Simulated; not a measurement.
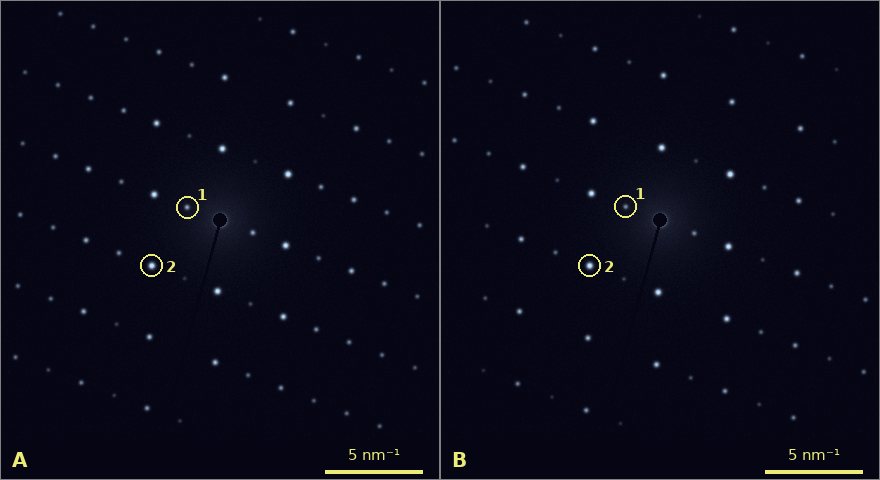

Kinematic electron diffraction patterns (120 kV, B = 0.5 Å², same scale) along [1-10] of the run's own cell, for the start and the end of one relaxation of Hf2C with the program, DFT, PAW plane waves, pbe, spin-orbit. k mesh 6×6×6. The start is a generated model structure, and the relaxation ends in the nearest stationary point of its symmetry, not necessarily the ground state. Spot 1 is 0 0 -1 and spot 2 is 1 1 -2 in both.

Start structure:

```yaml
crystal:
  lattice:
    - [1.66181, 2.87833, 0.00000]
    - [-1.66181, 2.87833, 0.00000]
    - [0.00000, -1.91889, 5.49039]
  atoms:
    - { symbol: C, position: [0.00000, 0.00000, 0.00000] }
    - { symbol: Hf, position: [0.25793, 0.25793, 0.77379] }
    - { symbol: Hf, position: [0.74207, 0.74207, 0.22621] }
```

Which pattern belongs to the start structure, and which to the relaxed one?

A is the start: its cell gives d(1) = 5.490 Å, d(2) = 2.359 Å and an angle of 55.0°. B is the relaxed structure, with d(1) = 5.271 Å (-4.0 %), d(2) = 2.310 Å (-2.1 %) and 54.2°.

Name reflections whose intensity changes strongly on relaxation.

0 0 5 goes from 10 to 3.4 % of the strongest spot; 1 1 3 goes from 10 to 3.7 % of the strongest spot; 1 1 -3 goes from 11 to 4.2 % of the strongest spot.

Summarise the relaxation behind the change.

The volume changed by -6.1 % to 16.44 Å³ an atom; with the mean shift removed, the atoms moved by up to 0.06 Å relative to the cell; the space group stayed R-3m (No. 166); the free energy fell by 31 meV an atom. Relaxed cell: a = 3.287 Å, b = 3.287 Å, c = 5.602 Å, α = 107.06°, β = 107.06°, γ = 60.00°.

Time and hardware: the run behind this (3 atoms in its input) needed 98 s (wall time) on 2 threads of Arm Neoverse V2. Launch command: `dft run input.yaml --threads 2 --pin off --max-ram 3584MiB --backend cpu --events-out ev --progress --plain --runs-dir out`. The host was shared with other jobs. The program was a development build.
